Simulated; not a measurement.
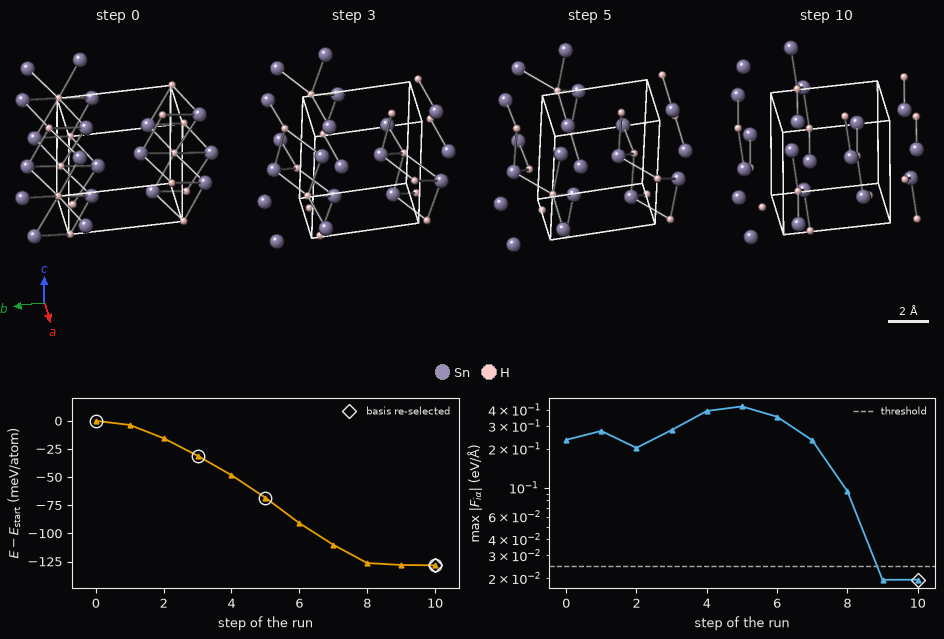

Frames of a relaxation of solid Sn2H (a generated structure, set up in P1) (coarse preliminary run), marked on the history of the run. The picture is a ball-and-stick view of the cell of the calculation, seen from a free direction.

Level of theory: DFT PBE, scalar-relativistic, plane waves, PAW. (plane-wave cutoff 420 eV; k-point mesh 6 × 4 × 4; occupations gaussian; smearing width 0.2 eV; no spin polarisation; cell and atoms relaxed; force threshold 0.025 eV/Å; at most 60 steps)

Describe the path.

Answer. After 9 accepted moves (10 points after the start) the energy has fallen by 128 meV per atom. Largest force component: 0.23 eV/Å at the start, 0.019 eV/Å at the end. The pressure goes from −0.23 to −0.02 GPa. At 1 point the geometry stayed and the basis and grid were re-selected for the new cell (energy shift of 0.3 meV per atom at most each time). The largest moves relative to the cell, 1.29 Å, are those of H atoms. Largest moves by element: H 1.29 Å, Sn 0.35 Å. Cell: a 3.403 → 3.511 Å (+3.2 %), b 5.791 → 5.455 Å (−5.8 %), c 6.050 → 6.320 Å (+4.5 %), α 91.1° → 90.2°, β 89.3° → 89.6°, γ 90.3° → 90.0°. Volume +1.5 %. Among the contacts that change: H–Sn 2.503 → 3.484 Å, H–Sn 2.509 → 3.461 Å, H–Sn 2.573 → 3.499 Å, H–Sn 2.594 → 3.487 Å. The space group, which depends on the tolerance, stays P1 (No. 1). Cost: 4.1 min on 1 thread of Arm Neoverse V1 (shared host), peak memory 0.44 GiB. Energy changes below include the shifts from bases selected anew. From step 0 to 3: an H atom moves most (0.42 Å), volume −0.6 %, energy −31.0 meV per atom. From step 3 to 5: an H atom moves most (0.37 Å), volume +1.8 %, energy −37.3 meV per atom. From step 5 to 10: an H atom moves most (0.61 Å), volume +0.3 %, energy −60.1 meV per atom.

| step | E − E(0), meV/atom | largest force component, eV/Å | pressure, GPa | volume, Å³/atom | note |
| --- | --- | --- | --- | --- | --- |
| 0 | 0.00 | 0.2349 | -0.23 | 19.866 |  |
| 1 | -3.61 | 0.2755 | -0.07 | 20.061 |  |
| 2 | -15.42 | 0.2038 | 1.28 | 19.394 |  |
| 3 | -31.00 | 0.2797 | 0.73 | 19.749 |  |
| 4 | -48.25 | 0.3928 | 0.79 | 19.831 |  |
| 5 | -68.29 | 0.4262 | 0.36 | 20.104 |  |
| 6 | -90.86 | 0.3547 | -0.58 | 20.513 |  |
| 7 | -110.09 | 0.2333 | -0.60 | 20.477 |  |
| 8 | -126.35 | 0.0943 | -0.06 | 20.205 |  |
| 9 | -128.07 | 0.0195 | -0.03 | 20.172 |  |
| 10 | -128.42 | 0.0195 | -0.02 | 20.172 | same geometry, new basis |
